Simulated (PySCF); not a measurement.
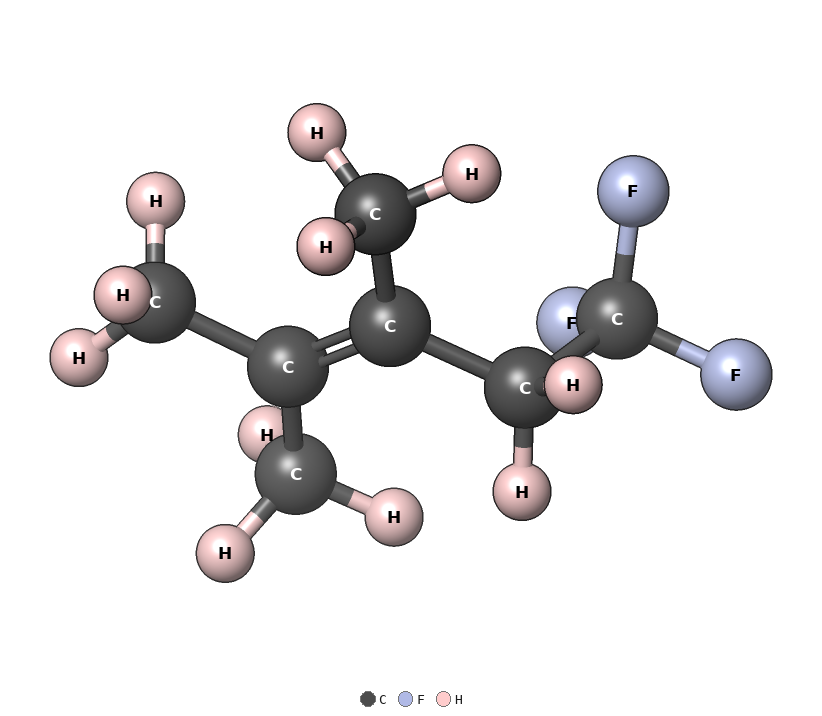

Rendered structure (ball-and-stick style). Multiple sticks mark multiple bonds (one Kekulé form).

The computed structure is the end point of a PBE0-D3(BJ)/def2-SVP optimisation. No frequency run is at hand to confirm it as a minimum.

What does the picture show?

The molecule is C7H11F3. Its SMILES string is `CC(C)=C(C)CC(F)(F)F`. It has no ring. Among its groups: alkene, C–F bond. The point group is C1. Coordination: 5 C tetrahedral; 2 C trigonal planar.

Time and hardware: the PBE0-D3(BJ)/def2-SVP geometry optimisation behind this (21 atoms in its input) needed 4.8 min (wall time) on one thread (processor not recorded).
